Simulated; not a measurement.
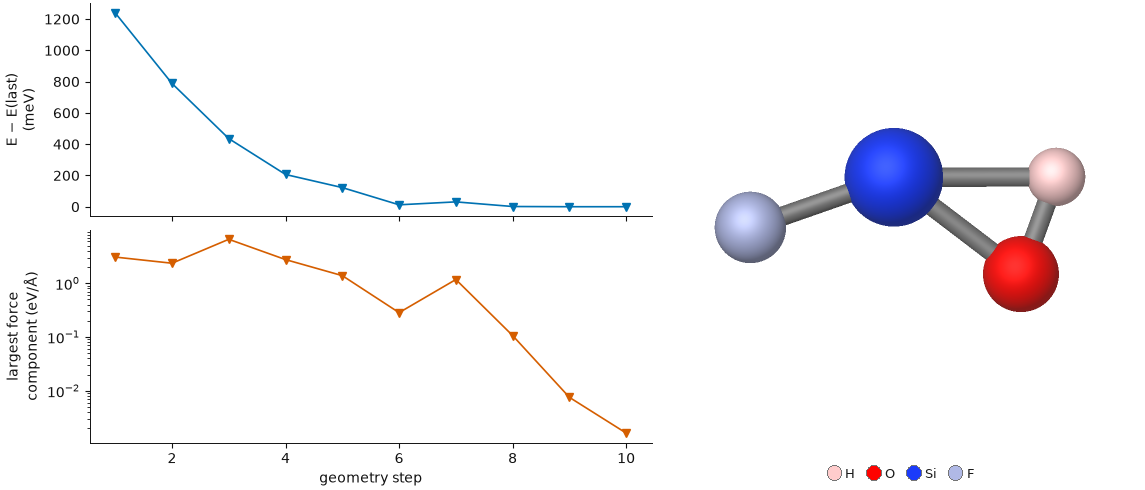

Beside the plot: the molecule at the start.

History of a geometry optimisation.

System: FHOSi.
Method: RKS PBE0-D4/def2-TZVP.

### How did it end, and what did it gain?

The optimisation met its thresholds at geometry 10, counting the start as the first. The energy fell by about 1200 meV from the first step to the last, with a rise at step 7. The largest force on an atom goes from about 3.1 eV/Å at the start to 1.6 × 10⁻³ eV/Å at the end, with a peak of 6.6 eV/Å at step 3.

Run time: the PBE0-D4/def2-TZVP run behind this (4 atoms in its input) took 18 s on 2 threads of AMD EPYC 7R43. The host was shared, so the time is rough. The program was a development build.
